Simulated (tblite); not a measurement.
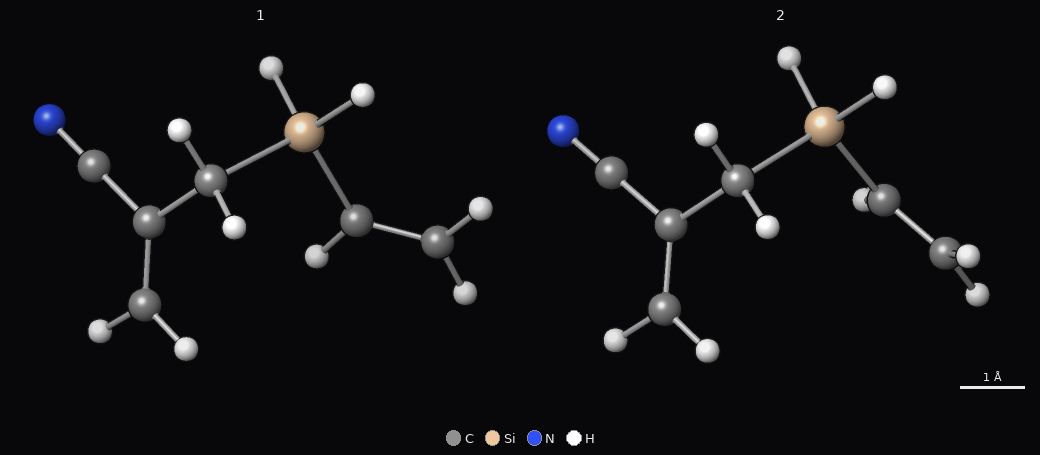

Two geometries of C6H9NSi, drawn at one scale. One is the start of a relaxation, the other its converged end. A ball-and-stick model, seen face on.

Method: GFN2-xTB geometry optimisation, gas phase in tblite 0.8.0. 

Question: Which of the two is the end point?

Answer: Structure 1 is the relaxed one. The largest move after the best rigid fit is that of an H atom, 1.13 Å. Largest moves by element: H 1.13 Å, C 0.38 Å, N 0.22 Å, Si 0.11 Å. Among the contacts that change: C–Si 1.870 → 1.923 Å, C–Si 1.835 → 1.882 Å, C–C 1.526 → 1.490 Å, H–Si 1.488 → 1.465 Å. Bond angles that change, for instance: C–Si–C 112.5° → 107.5°, Si–C–C 115.1° → 110.9°, H–Si–H 107.8° → 111.5°. Among other motions, groups turn about C–Si by about 40°. Over 147 geometry steps the energy falls by 19.6 kJ/mol.

Timing: the GFN2-xTB geometry optimisation behind this (17 atoms in its input) took 0.85 s (wall time) on one thread of Arm Neoverse V2, with a peak memory of 0.18 GiB. The host was shared, so the time is rough.
